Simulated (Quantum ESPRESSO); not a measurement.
## Near-edge structure at the O K edge of MgO (Periclase, Fm-3m)

What does one-electron theory with a core hole give for the O K edge of MgO (Periclase, Fm-3m)?

Program: Quantum ESPRESSO 7.5. Level of theory: X-ray absorption near-edge structure, plane-wave PAW PBE, one-electron final states by a Lanczos continued fraction. Results are calculated unless marked as measured.

The database entry behind the starting cell differs from later determinations by our own check (about 0.1 % long), so it need not match the best structure at ambient conditions.

## Step 1: The starting structure

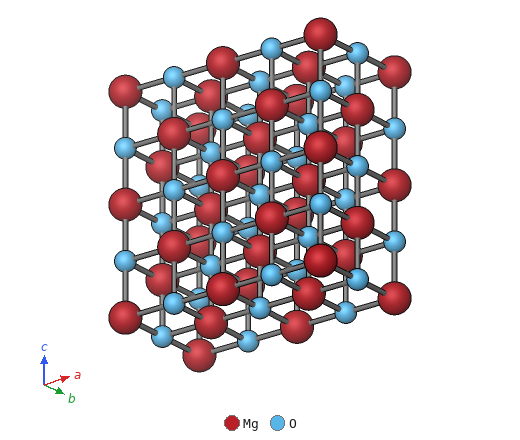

The starting structure, seen from a free direction (magnesium red, oxygen blue). 2×1×2 cells are drawn. This picture shows the conventional cell, with its axes. Some periodic images of atoms are drawn too.

Structure file:

```cif
data_structure
_symmetry_space_group_name_H-M 'P 1'
_symmetry_Int_Tables_number 1
_cell_length_a 2.9819
_cell_length_b 2.9819
_cell_length_c 2.9819
_cell_angle_alpha 60.000
_cell_angle_beta 60.000
_cell_angle_gamma 60.000
_cell_volume 18.75
loop_
_atom_site_label
_atom_site_type_symbol
_atom_site_fract_x
_atom_site_fract_y
_atom_site_fract_z
_atom_site_occupancy
Mg1 Mg 0.00000 0.00000 0.00000 1
O2 O 0.50000 0.50000 0.50000 1
```

## Step 2: Ground state of the crystal

The ground state comes first: it tells whether the system has a gap, which decides how the excited electron is treated.

The PAW data sets are made with ld1.x, with reconstruction data.

File scf.in:

```
&control
   calculation='scf', prefix='x', pseudo_dir='../pp', outdir='tmp', tprnfor=.true.
/
&system
   ibrav=0, nat=2, ntyp=2, nbnd=12
   ecutwfc=58, ecutrho=430
   occupations='smearing', smearing='mv', degauss=0.015
/
&electrons
   conv_thr=2.0e-08, electron_maxstep=120
   mixing_beta=0.5
/
ATOMIC_SPECIES
Mg 1.0 Mg.pbe-spnl-kjpaw.UPF
Oa 1.0 O.pbe-n-kjpaw.UPF
CELL_PARAMETERS angstrom
  0.00000000 2.10850000 2.10850000
  2.10850000 0.00000000 2.10850000
  2.10850000 2.10850000 0.00000000
ATOMIC_POSITIONS crystal
Mg   0.00000000 0.00000000 0.00000000
Oa   0.50000000 0.50000000 0.50000000
K_POINTS automatic
11 11 11 0 0 0
```

Command:

```sh
$ OMP_NUM_THREADS=1 mpirun --oversubscribe --bind-to none -np 8 pw.x -nk 8 -in scf.in > scf.out
```

Log:

```text
     [... banner and references ...]
using ibrav=0 with symmetry is DISCOURAGED, use correct ibrav instead

     G-vector sticks info
     --------------------

     Using Slab Decomposition

     bravais-lattice index     =            0
     lattice parameter (alat)  =       5.6349  a.u.
     unit-cell volume          =     126.5166 (a.u.)^3
     number of atoms/cell      =            2
     number of atomic types    =            2
     number of electrons       =        16.00
     number of Kohn-Sham states=           12
     kinetic-energy cutoff     =      58.0000  Ry
     charge density cutoff     =     430.0000  Ry
     scf convergence threshold =      2.0E-08
     mixing beta               =       0.5000
     number of iterations used =            8  plain     mixing
     Exchange-correlation= SLA  PW   PBX  PBC
                           (   1   4   3   4   0   0   0)

     celldm(1)=   5.634916  celldm(2)=   0.000000  celldm(3)=   0.000000
     celldm(4)=   0.000000  celldm(5)=   0.000000  celldm(6)=   0.000000

     crystal axes: (cart. coord. in units of alat)
               a(1) = (   0.000000   0.707107   0.707107 )
               a(2) = (   0.707107   0.000000   0.707107 )
               a(3) = (   0.707107   0.707107   0.000000 )

     reciprocal axes: (cart. coord. in units 2 pi/alat)
               b(1) = ( -0.707107  0.707107  0.707107 )
               b(2) = (  0.707107 -0.707107  0.707107 )
               b(3) = (  0.707107  0.707107 -0.707107 )

     PseudoPot. #1 for Mg:     Pseudo is Projector augmented-wave + core cor, Zval = 10.0

     ../pp/O.pbe-n-kjpaw.UPF
     Pseudo is Projector augmented-wave + core cor, Zval =  6.0
     Shape of augmentation charge: PSQ
     Using radial grid of 1095 points,  4 beta functions with:
                l(1) =   0
                l(2) =   0
                l(3) =   1
                l(4) =   1
     Q(r) pseudized with 0 coefficients

     atomic species   valence    mass     pseudopotential
     Mg               10.00     1.00000     Mg( 1.00)
     Oa                6.00     1.00000     O ( 1.00)

     48 Sym. Ops., with inversion, found

   Cartesian axes

     site n.     atom                  positions (alat units)
         1        Mg     tau(   1) = (   0.0000000   0.0000000   0.0000000  )
         2        Oa     tau(   2) = (   0.7071068   0.7071068   0.7071068  )

     number of k points=    56  Marzari-Vanderbilt smearing, width (Ry)=  0.0150
                       cart. coord. in units 2pi/alat
        k(    1) = (   0.0000000   0.0000000   0.0000000), wk =   0.0015026
        k(    2) = (   0.0642824   0.0642824  -0.0642824), wk =   0.0120210
        k(    3) = (   0.1285649   0.1285649  -0.1285649), wk =   0.0120210
        k(    4) = (   0.1928473   0.1928473  -0.1928473), wk =   0.0120210
        k(    5) = (   0.2571297   0.2571297  -0.2571297), wk =   0.0120210
[...]
k(   54) = (  -0.1285649  -0.3856946   0.6428243), wk =   0.0721262
        k(   55) = (  -0.0642824  -0.4499770   0.7071068), wk =   0.0360631
        k(   56) = (   0.0000000  -0.3856946   0.6428243), wk =   0.0360631

     Dense  grid:    19027 G-vectors     FFT dimensions: (  40,  40,  40)

     Smooth grid:     7631 G-vectors     FFT dimensions: (  27,  27,  27)

     Initial potential from superposition of free atoms

     starting charge      15.9991, renormalised to      16.0000
     Starting wfcs are    9 randomized atomic wfcs +    3 random wfcs
     Checking if some PAW data can be deallocated...

     per-process dynamical memory:    20.0 Mb

     Self-consistent Calculation

     iteration #  1     ecut=    58.00 Ry     beta= 0.50
     Davidson diagonalization with overlap
     ethr =  1.00E-02,  avg # of iterations =  6.2

     total energy              =    -183.15749336 Ry
     estimated scf accuracy    <       0.42405514 Ry

[...]
Davidson diagonalization with overlap
     ethr =  4.20E-09,  avg # of iterations =  2.0

     total energy              =    -183.31323448 Ry
     estimated scf accuracy    <       0.00000020 Ry

     iteration # 10     ecut=    58.00 Ry     beta= 0.50
     Davidson diagonalization with overlap
     ethr =  1.27E-09,  avg # of iterations =  1.6

     total energy              =    -183.31323442 Ry
     estimated scf accuracy    <       0.00000018 Ry

     iteration # 11     ecut=    58.00 Ry     beta= 0.50
     Davidson diagonalization with overlap
     ethr =  1.10E-09,  avg # of iterations =  2.1

     End of self-consistent calculation

          k = 0.0000 0.0000 0.0000 (   941 PWs)   bands (ev):

   -64.5546 -31.2651 -31.2651 -31.2651  -9.4789   7.7528   7.7528   7.7528
    12.4579  23.5726  23.5726  23.5726

          k = 0.0643 0.0643-0.0643 (   938 PWs)   bands (ev):

   -64.5539 -31.2720 -31.2658 -31.2658  -9.3894   7.2043   7.6971   7.6971
    12.9898  22.4736  23.7716  23.7716

          k = 0.1286 0.1286-0.1286 (   932 PWs)   bands (ev):

   -64.5521 -31.2904 -31.2677 -31.2677  -9.1398   6.0414   7.5520   7.5520
    14.0659  21.0198  24.2130  24.2130

          k = 0.1928 0.1928-0.1928 (   941 PWs)   bands (ev):

   -64.5497 -31.3144 -31.2701 -31.2701  -8.7881   4.8108   7.3698   7.3698
    15.0245  20.1909  24.4322  24.4322

          k = 0.2571 0.2571-0.2571 (   941 PWs)   bands (ev):

   -64.5475 -31.3361 -31.2724 -31.2724  -8.4344   3.8061   7.2096   7.2096
    15.5165  20.0885  24.2803  24.2803

          k = 0.3214 0.3214-0.3214 (   942 PWs)   bands (ev):

[...]
k =-0.2571-0.3857 0.3857 (   944 PWs)   bands (ev):

[...]
k =-0.1928-0.3214 0.3214 (   941 PWs)   bands (ev):

[...]
k =-0.1286-0.2571 0.2571 (   944 PWs)   bands (ev):

[...]
k =-0.0643-0.1928 0.1928 (   936 PWs)   bands (ev):

[...]
k =-0.0000-0.1286 0.1286 (   935 PWs)   bands (ev):

[...]
k = 0.0000-0.2571 0.2571 (   937 PWs)   bands (ev):

[...]
k = 0.6428-0.0000 0.0000 (   950 PWs)   bands (ev):

[...]
k = 0.2571 0.1286 0.0000 (   940 PWs)   bands (ev):

[...]
k = 0.3857 0.2571-0.1286 (   942 PWs)   bands (ev):

[...]
k = 0.3857 0.1286-0.0000 (   939 PWs)   bands (ev):

[...]
k = 0.4500 0.1928-0.0643 (   945 PWs)   bands (ev):

[...]
k = 0.0000-0.2571 0.3857 (   940 PWs)   bands (ev):

[...]
k = 0.5143 0.1286 0.0000 (   946 PWs)   bands (ev):

[...]
k = 0.0000-0.3857 0.5143 (   942 PWs)   bands (ev):

[...]
k =-0.1928-0.4500 0.7071 (   943 PWs)   bands (ev):

[...]
k =-0.1286-0.3857 0.6428 (   943 PWs)   bands (ev):

   -64.5438 -31.3255 -31.3075 -31.2880  -7.9610   4.3216   5.2337   6.4053
    18.5931  19.4539  20.3654  24.1056

          k =-0.0643-0.4500 0.7071 (   951 PWs)   bands (ev):

   -64.5434 -31.3254 -31.3059 -31.2939  -7.9247   4.2986   5.4370   6.1387
    18.5495  19.2352  20.1532  24.0793

          k = 0.0000-0.3857 0.6428 (   943 PWs)   bands (ev):

   -64.5433 -31.3180 -31.3148 -31.2933  -7.9047   4.6856   4.8921   6.1363
    18.9829  19.6516  19.9267  23.5446

     the Fermi energy is    10.8153 ev

!    total energy              =    -183.31323444 Ry
     total all-electron energy =      -551.430393 Ry
     estimated scf accuracy    <          9.1E-09 Ry
     smearing contrib. (-TS)   =      -0.00000000 Ry
     internal energy E=F+TS    =    -183.31323444 Ry

     The total energy is F=E-TS. E is the sum of the following terms:
     one-electron contribution =     -88.24446743 Ry
     hartree contribution      =      49.43714538 Ry
     xc contribution           =     -25.31232459 Ry
     ewald contribution        =     -94.65573450 Ry
     one-center paw contrib.   =     -24.53785330 Ry

     convergence has been achieved in  11 iterations

     Forces acting on atoms (cartesian axes, Ry/au):

     atom    1 type  1   force =    -0.00000000    0.00000000    0.00000000
     atom    2 type  2   force =     0.00000000    0.00000000   -0.00000000

     Total force =     0.000000     Total SCF correction =     0.000000

     XML data file, charge density, pseudopotentials, collected wavefunctions

=------------------------------------------------------------------------------=
   JOB DONE.
=------------------------------------------------------------------------------=
```

It took 7 s on 8 MPI ranks of AMD EPYC 7571, shared host; peak memory 0.06 GiB; 51 s of CPU time.

Absorbing atoms carry a label of their own (element plus a letter or digit), as the spectrum program needs them as separate species.

The mesh shows a gap of 4.71 eV, so the hole is first treated in a charged cell, without the excited electron.

## Step 3: Spectrum without a core hole, O atom 2

Without a hole the spectrum is the empty density of states of the right symmetry on the absorber, weighted by matrix elements. It needs only the small cell and serves as the baseline.

The absorber has 6 Mg at 2.11 Å (octahedral, site symmetry m-3m).

File xspectra.in:

```
&input_xspectra
   calculation='xanes_dipole', edge='K'
   prefix='x', outdir='tmp', xiabs=2, xe0=10.1053
   xonly_plot=.false., x_save_file='xanes.sav'
   xniter=3000, xcheck_conv=20, xerror=0.005
   xcoordcrys=.false., xepsilon(1)=1, xepsilon(2)=0, xepsilon(3)=0
/
&plot
   xnepoint=413, xemin=-10, xemax=45, terminator=.true., cut_occ_states=.true.
   xgamma=0.4
/
&pseudos
   filecore='../O.wfc'
/
&cut_occ
   cut_desmooth=0.1, cut_stepl=0.05, cut_stepu=0.05, cut_ierror=1e-5
/
9 9 9 0 0 0
```

Command:

```sh
$ OMP_NUM_THREADS=1 mpirun --oversubscribe --bind-to none -np 8 xspectra.x -nk 8 -in xspectra.in > xspectra.out
```

Log:

```text
     [... banner and references ...]
Reading input_file

     calculation: xanes_dipole

     xepsilon  [cartesian coordinates]:   1.000000   0.000000   0.000000

     xonly_plot: FALSE
        => complete calculation: Lanczos + spectrum plot

     filecore (core-wavefunction file): ../O.wfc

     main plot parameters:
        cut_occ_states: TRUE
        gamma_mode:  constant
        -> using xgamma [eV]:  0.40
        xemin [eV]: -10.00
        xemax [eV]:  45.00
        xnepoint:  413
        xe0 [eV]:  10.105300 (energy zero read in input file)

[...]
Results of STEP 1 successfully written in x_save_file
     x_save_file name:
     ->  xanes.sav
     x_save_file version:  2

     ... End STEP 1 ...

     ... Begin STEP 2 ...

     The spectrum is calculated using the following parameters:
        xe0 [eV]:   10.1053
        the occupied states are elimintate from the spectrum
        xemin [eV]: -10.00
        xemax [eV]:  45.00
        xnepoint:  413
        constant broadening parameter [eV]:    0.400
        Core level energy [eV]:  -543.1
         (from electron binding energy of neutral atoms in X-ray data booklet)

     Cross-section successfully written in xanes.dat

     ... End STEP 2 ...

                                END JOB XSpectra
```

Run time: 19 s. Hardware: 8 MPI ranks; peak memory 0.09 GiB.

The O K spectrum, O atom 2, no core hole (energy from the lowest empty level; intensity scaled to a mean of 1 over the first 20 eV; the points at xe0, where the cut of filled states can leave a spike, are interpolated):

```csv
E (eV),intensity
-2.0,0.03
-0.5,0.05
1.0,0.14
2.5,0.38
4.0,0.92
5.5,1.54
7.0,3.19
8.5,1.77
10.0,0.53
11.5,0.60
13.0,1.30
14.5,0.98
16.0,0.59
17.5,0.82
19.0,0.42
20.5,0.35
22.0,0.61
23.5,1.43
25.0,1.52
26.5,0.49
28.0,0.51
29.5,0.51
31.0,0.36
```

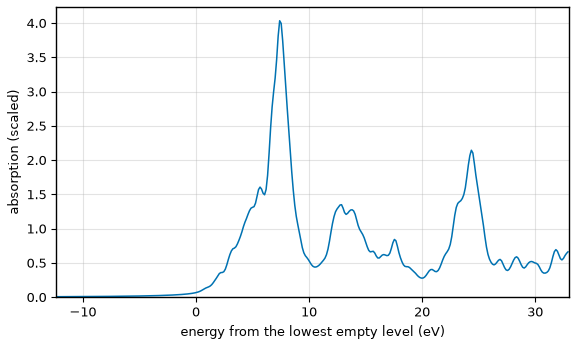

The O K edge, O atom 2, no core hole: main maxima at 5.7, 7.4 and 12.9 eV.

Main maxima below 24 eV (height): 5.7 eV (1.61), 7.4 eV (4.03), 12.9 eV (1.35) and 17.6 eV (0.84). A K edge sees empty p states on the absorber.

## Step 4: Another broadening

The final state's lifetime shortens with energy, so measured features broaden above the edge; the saved Lanczos coefficients are redrawn with a width that grows.

File xspectra_plot.in:

```
&input_xspectra
   calculation='xanes_dipole', edge='K'
   prefix='x', outdir='tmp', xiabs=2, xe0=10.1053
   xonly_plot=.true., x_save_file='xanes.sav'
   xniter=3000, xcheck_conv=20, xerror=0.005
   xcoordcrys=.false., xepsilon(1)=1, xepsilon(2)=0, xepsilon(3)=0
/
&plot
   xnepoint=413, xemin=-10, xemax=45, terminator=.true., cut_occ_states=.true.
   gamma_mode='variable', gamma_energy(1)=4, gamma_energy(2)=25, gamma_value(1)=0.3, gamma_value(2)=2.5
/
&pseudos
   filecore='../O.wfc'
/
&cut_occ
   cut_desmooth=0.1, cut_stepl=0.05, cut_stepu=0.05, cut_ierror=1e-5
/
9 9 9 0 0 0
```

Command:

```sh
$ OMP_NUM_THREADS=1 xspectra.x -in xspectra_plot.in > xspectra_plot.out
```

Log:

```text
     [... banner and references ...]
Reading input_file
     -------------------------------------------------------------------------

     calculation: xanes_dipole

     xonly_plot: TRUE
        => only the spectrum plot

     main plot parameters:
        cut_occ_states: TRUE
        gamma_mode:  variable
        -> first, constant up to point ( 4.00, 0.30) [eV]
        -> then, linear up to point (25.00, 2.50) [eV]
        -> finally, constant up to xemax
        xemin [eV]: -10.00
        xemax [eV]:  45.00
        xnepoint:  413
[...]
xemin [eV]: -10.00
        xemax [eV]:  45.00
        xnepoint:  413
        energy-dependent broadening parameter:
         -> first, constant up to point ( 4.00, 0.30) [eV]
         -> then, linear up to point (25.00, 2.50) [eV]
         -> finally, constant up to xemax
        Core level energy [eV]:  -543.1
         (from electron binding energy of neutral atoms in X-ray data booklet)

     Cross-section successfully written in xanes.dat

     -------------------------------------------------------------------------
                                END JOB XSpectra
     -------------------------------------------------------------------------
[key lines of the parts left out:]
Fermi level [eV]:   7.7528
```

It took 11 s on 1 MPI rank; peak memory 0.08 GiB.

With a Lorentzian half width 0.3 eV up to 4 eV, rising linearly to 2.5 eV at 25 eV (counted from xe0, 2.4 eV below the zero used here), the maxima are 7.4 eV (2.77) and 13.0 eV (1.05).

## Step 5: Supercell without a hole, the energy reference

The photon energy needs a difference of total energies, so the cell and mesh of the coming hole run are first run without a hole.

File scf.in:

```
&control
   calculation='scf', prefix='x', pseudo_dir='../pp', outdir='tmp', tprnfor=.true.
/
&system
   ibrav=0, nat=16, ntyp=2, nbnd=68
   ecutwfc=58, ecutrho=430
   occupations='fixed'
/
&electrons
   conv_thr=1.6e-07, electron_maxstep=120
   mixing_beta=0.5
/
ATOMIC_SPECIES
Mg 1.0 Mg.pbe-spnl-kjpaw.UPF
O 1.0 O.pbe-n-kjpaw.UPF
CELL_PARAMETERS angstrom
  0.00000000 4.21700000 4.21700000
  4.21700000 0.00000000 4.21700000
  4.21700000 4.21700000 0.00000000
ATOMIC_POSITIONS crystal
Mg   0.00000000 0.00000000 0.00000000
Mg   0.00000000 0.00000000 0.50000000
Mg   0.00000000 0.50000000 0.00000000
Mg   0.50000000 0.00000000 0.00000000
Mg   0.00000000 0.50000000 0.50000000
Mg   0.50000000 0.00000000 0.50000000
Mg   0.50000000 0.50000000 0.00000000
Mg   0.50000000 0.50000000 0.50000000
O    0.25000000 0.25000000 0.25000000
O    0.25000000 0.25000000 0.75000000
O    0.25000000 0.75000000 0.25000000
O    0.75000000 0.25000000 0.25000000
O    0.25000000 0.75000000 0.75000000
O    0.75000000 0.25000000 0.75000000
O    0.75000000 0.75000000 0.25000000
O    0.75000000 0.75000000 0.75000000
K_POINTS automatic
4 4 4 0 0 0
```

Command:

```sh
$ OMP_NUM_THREADS=1 mpirun --oversubscribe --bind-to none -np 8 pw.x -nk 8 -in scf.in > scf.out
```

Log:

```text
     [... banner and references ...]
[banner, memory and clock lines left out]
Found identity + (  0.0000 -0.0000 -0.5000) symmetry
     This is a supercell, fractional translations are disabled
     using ibrav=0 with symmetry is DISCOURAGED, use correct ibrav instead

     G-vector sticks info

     bravais-lattice index     =            0
     lattice parameter (alat)  =      11.2698  a.u.
     unit-cell volume          =    1012.1326 (a.u.)^3
     number of atoms/cell      =           16
[...]
atom    2 type  1   force =    -0.00000000    0.00000000   -0.00000000
     atom    3 type  1   force =    -0.00000000    0.00000000    0.00000000
[...]
atom   15 type  2   force =    -0.00000000    0.00000000   -0.00000106
     atom   16 type  2   force =     0.00000000   -0.00000000    0.00000000

     Total force =     0.000003     Total SCF correction =     0.000027
     SCF correction compared to forces is large: reduce conv_thr to get better values

     XML data file, charge density, pseudopotentials, collected wavefunctions
[key lines of the parts left out:]
!    total energy              =   -1466.50588322 Ry
convergence has been achieved in  26 iterations
```

Elapsed: 2.1 min, on 8 MPI ranks; peak memory 0.19 GiB.

Reference energy: -60020.742 eV with the cores included.

(Continued in part 2 of 4.)

[Banner, clock and machine lines of the logs are left out without a mark of their own.]

[Logs are printed without paths, hosts, clocks, repeated set-up lines and the standing remarks that a program may print on its own settings, such as how far it seeks lower states.]

[Hosts, paths, dates, database ids (printed as entryN), source tags and the programs' standing remarks are cut or masked in the printed files.]

[Lists of maxima count a maximum above −3 eV only where it reaches 4 % of the highest in the window and stands out from its surroundings by 2 % of it (1.5 % where it reaches 55 %); shoulders and weaker maxima are passed over, and of the rest the first, up to two pre-edge ones and the few strongest are named.]
